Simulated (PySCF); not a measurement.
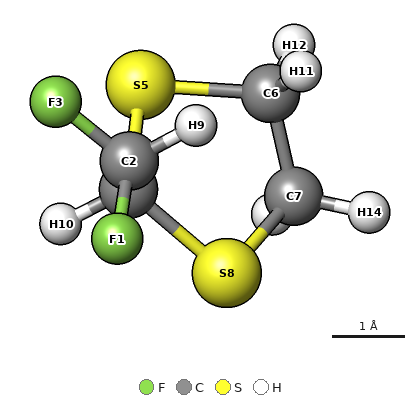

**Figure 1.** The input geometry (ball-and-stick view, seen at a tilt; atoms are numbered from 1 in the order of the input). Bond lengths as drawn: C–C 1.51 to 1.52 Å, C–F 1.35 Å, C–H 1.09 to 1.10 Å and C–S 1.81 to 1.84 Å.

# NMR shielding calculation, with input and output: C$_{4}$H$_{6}$F$_{2}$S$_{2}$

C$_{4}$H$_{6}$F$_{2}$S$_{2}$, SMILES FC(F)C1SCCS1, computed with GIAO CAM-B3LYP/STO-3G NMR shielding, non-relativistic, gas phase (PySCF 2.14.0).

The geometry comes from this level: GFN2-xTB. It belongs to a series of runs on one base structure; here: CAM-B3LYP/STO-3G; guess atom. Figures and captions count atoms from 1; the log counts them from 0 in places.

Output
```
final grid: 123768 points
cycle   1  E = -1138.2006859576  dE = -5.160e-01  |g| = 5.704e-01  |ddm| = 5.411e+00
cycle   2  E = -1138.2413820330  dE = -4.070e-02  |g| = 5.099e-01  |ddm| = 1.473e+00
cycle   3  E = -1138.3167940314  dE = -7.541e-02  |g| = 3.307e-02  |ddm| = 6.710e-01
cycle   4  E = -1138.3170676971  dE = -2.737e-04  |g| = 1.899e-02  |ddm| = 7.239e-02
cycle   5  E = -1138.3171857238  dE = -1.180e-04  |g| = 1.024e-03  |ddm| = 2.917e-02
cycle   6  E = -1138.3171862554  dE = -5.316e-07  |g| = 3.847e-04  |ddm| = 2.815e-03
cycle   7  E = -1138.3171863079  dE = -5.251e-08  |g| = 9.793e-05  |ddm| = 7.150e-04
cycle   8  E = -1138.3171863120  dE = -4.098e-09  |g| = 1.377e-05  |ddm| = 2.089e-04
cycle   9  E = -1138.3171863122  dE = -1.114e-10  |g| = 1.954e-06  |ddm| = 3.739e-05
converged SCF energy = -1138.3171863122

GIAO shielding tensors (ppm)
atom      isotropic    diamagn.    paramagn.     s11        s22        s33       span
  0 F      419.506     452.045     -32.539    376.623    410.219    471.676     95.053
  1 C      149.970     251.959    -101.989    115.613    161.004    173.293     57.680
  2 F      414.623     451.996     -37.373    373.268    407.045    463.556     90.288
  3 C      188.041     250.777     -62.736    155.771    200.689    207.663     51.892
  4 S      617.966    1043.603    -425.638    476.136    572.219    805.542    329.406
  5 C      199.944     248.400     -48.455    168.613    211.755    219.466     50.853
  6 C      199.465     247.138     -47.673    167.836    212.821    217.738     49.901
  7 S      598.423    1043.438    -445.016    445.378    552.777    797.113    351.735
  8 H       29.908      32.368      -2.459     25.279     30.462     33.984      8.705
  9 H       31.212      31.084       0.128     26.797     27.711     39.128     12.330
 10 H       31.796      33.009      -1.212     27.194     28.934     39.261     12.067
 11 H       31.694      30.231       1.463     25.050     28.185     41.846     16.796
 12 H       31.529      30.629       0.900     26.244     27.969     40.373     14.129
 13 H       31.656      30.253       1.403     25.132     28.179     41.657     16.524
```

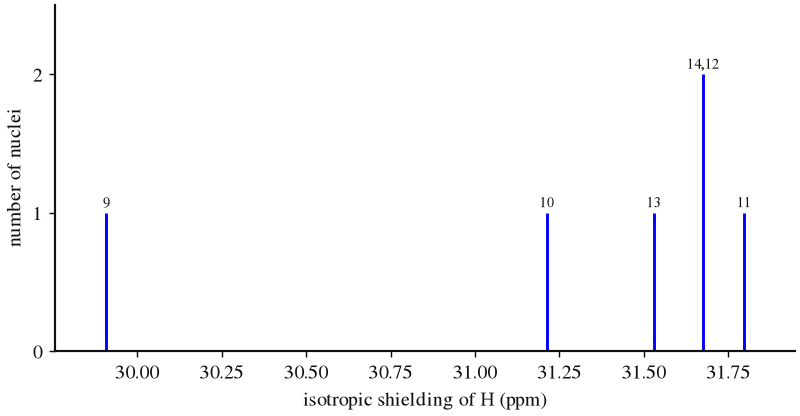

**Figure 2.** Isotropic shieldings of the hydrogen nuclei in this fixed geometry, labelled by atom number; shielding grows to the right, so chemical shift grows to the left. The least shielded is H9 (29.9 ppm), the most shielded H11 (31.8 ppm).

This output came from the following input.

Input file
```
{"job": {"kind": "nmr", "xc": "CAM-B3LYP", "basis": "STO-3G", "pop": false, "scf": {"guess": "atom"}}, "charge": 0, "multiplicity": 1}
F      2.621611     1.233720    -0.624130
C      1.927290     0.403468     0.185281
F      2.838069    -0.423912     0.745487
C      0.898854    -0.390181    -0.613061
S      0.001098    -1.545296     0.458347
C     -1.337874    -0.363632     0.821421
C     -1.770628     0.220896    -0.501661
S     -0.276989     0.776810    -1.403740
H      1.476087     1.009446     0.985658
H      1.410653    -0.965628    -1.386700
H     -0.965015     0.400426     1.504012
H     -2.138285    -0.924305     1.300151
H     -2.275542    -0.525251    -1.114913
H     -2.410007     1.092966    -0.378318
```

The first line tells a small driver script what to run in PySCF; the rest is the geometry in Å.

Command:
```bash
OMP_NUM_THREADS=1 python <driver script> task.json out
```

Results in brief

| quantity | value |
| --- | --- |
| outcome | converged |
| total energy | −1138.317186 hartree |
| HOMO | −4.82 eV |
| LUMO | 6.23 eV |
| dipole moment | 1.89 D |
| isotropic shielding, F | 414.6 to 419.5 ppm |
| isotropic shielding, C | 150.0 to 199.9 ppm |
| isotropic shielding, S | 598.4 to 618.0 ppm |
| isotropic shielding, H | 29.9 to 31.8 ppm |
| hardware | 1 CPU thread, shared host |
| wall time | 7.5 s |
| peak memory | 0.49 GiB |

Settings chosen away from the usual ones: CAM-B3LYP/STO-3G; guess atom.

Hardware used: one thread of Arm Neoverse V1. The machine was shared with other jobs.
